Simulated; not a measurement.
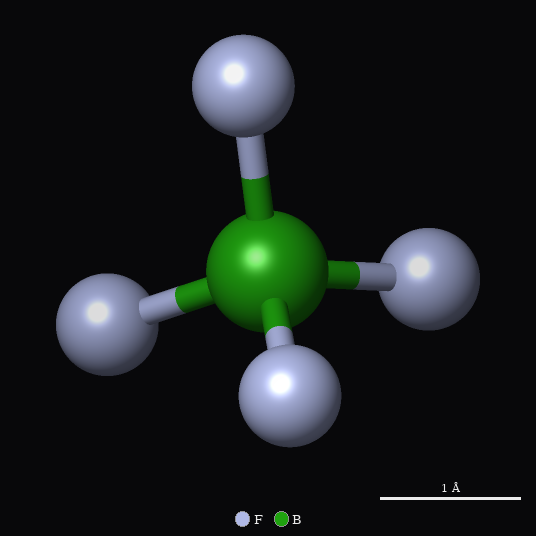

Rendered structure (ball-and-stick style).

The species has charge −1 and is a spin singlet. The computed structure is the end point of a PBE-D4/def2-SVPD optimisation. No frequency run is at hand to confirm it as a minimum.

> What is the molecular formula?

BF4(-), 5 atoms: 1 boron and 4 fluorine.

> How many atoms are distinct by symmetry?

2: 4 F, 1 B.

> Give the symmetry (Schoenflies symbol).

Td.

> How many bonds of each kind are drawn?

4 B–F. Sticks follow a distance rule.

Run time: the calculation behind this (5 atoms in its input) needed 7.5 s on 2 threads of Arm Neoverse V2. The host was shared with other jobs. The program was a development build.
